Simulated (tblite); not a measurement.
```xyz
20
charge 0, multiplicity 1
C    -1.9090    1.7632    0.1896
C    -0.6790    1.8359   -0.2886
C    -0.2486    1.2797   -1.6012
Si    0.6103   -0.4025   -1.3461
O     1.8579   -0.2019   -0.3343
Si    2.5117   -0.4226    1.1331
O    -0.4606   -1.4378   -0.7181
Si   -1.2142   -2.0694    0.5715
H    -2.7074    1.3136   -0.3781
H    -2.1724    2.1551    1.1574
H     0.1095    2.2866    0.3011
H     0.4377    1.9694   -2.0912
H    -1.1107    1.1425   -2.2532
H     1.1381   -1.0459   -2.5382
H     1.6598    0.2133    2.1394
H     3.8070    0.2414    1.0034
H     2.6308   -1.8589    1.3834
H    -1.1832   -1.1326    1.6940
H    -2.5732   -2.3091    0.0914
H    -0.5097   -3.3093    0.9002
```

What structure does this define?

The molecule is C3H12O2Si3. As SMILES it reads `C=CC[SiH](O[SiH3])O[SiH3]`. It has no ring. Among its groups: alkene, Si–H bond, Si–O bond. This geometry has C1 symmetry. Coordination: 2 C trigonal planar; 1 C tetrahedral; 3 Si tetrahedral; 2 O bent.

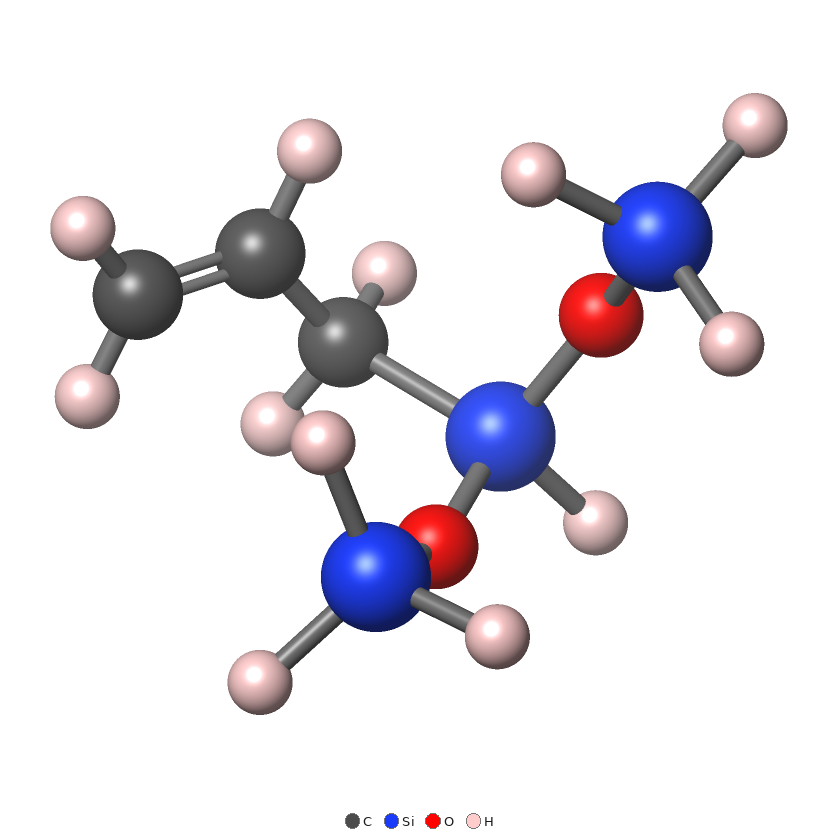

Figure made from data computed with tblite.

The GFN2-xTB harmonic vibrations run behind this (20 atoms in its input) took 1.1 s (wall time) on one thread of Intel Xeon Platinum 8488C, with a peak memory of 0.19 GiB. The host was shared, so the time is rough.
